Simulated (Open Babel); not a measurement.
## C4H9Al: build 3D structure calculation

The run: build 3D structure calculation of C4H9Al. Method and program: molecular mechanics, charge models and file handling by Open Babel (Open Babel 3.2.1).

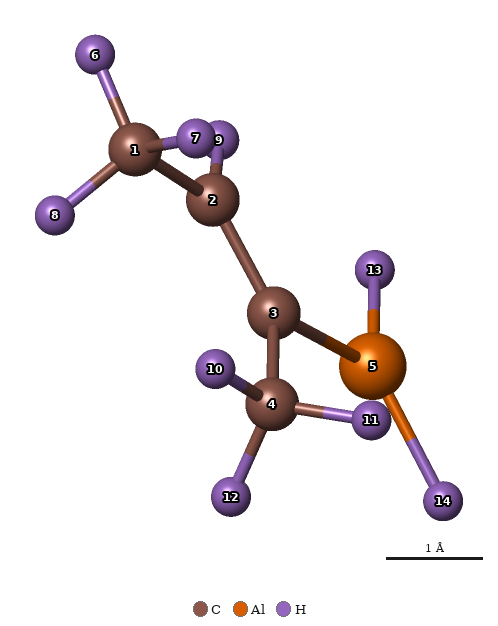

Figure 1. The input geometry (ball-and-stick view, seen at a tilt; atoms are numbered from 1 in the order of the input). Sticks mark near contacts. Bond lengths as drawn: Al–C 1.98 Å, Al–H 1.60 Å, C–C 1.35 to 1.51 Å and C–H 1.09 to 1.11 Å.

## Summary

- outcome: converged
- hardware: 1 thread of Intel Xeon @ 2.50GHz (Skylake/Cascade Lake), 96 GiB of memory available, shared host
- peak memory: 0.071 GiB

## The input (SMILES on the command line)
```
CC=[C](C)[AlH2]
```

Launch command:
```bash
obabel -:"CC=[C](C)[AlH2]" -O out.xyz --gen3d
```

## Output
```
1 molecule converted
```

## File out.xyz
```
14

C          1.02668        0.13129        0.07596
C          2.52374        0.07878       -0.01966
C          3.19051       -0.48523       -1.04671
C          2.52632       -1.13658       -2.23280
Al         5.17390       -0.47323       -1.02486
H          0.73007        0.64623        1.01365
H          0.60877       -0.89732        0.09043
H          0.60877        0.69546       -0.78425
H          3.08635        0.52639        0.79543
H          1.41978       -1.10955       -2.18359
H          2.84009       -2.19970       -2.29225
H          2.84009       -0.61628       -3.16180
H          5.88222        0.21568        0.22963
H          5.91270       -1.15460       -2.26561
```

Time and hardware: the Open Babel run behind this (14 atoms in its input) took 0.08 s (wall time) on one thread of Intel Xeon Platinum 8259CL (Skylake/Cascade Lake). The machine was shared with other jobs, which can slow a run.
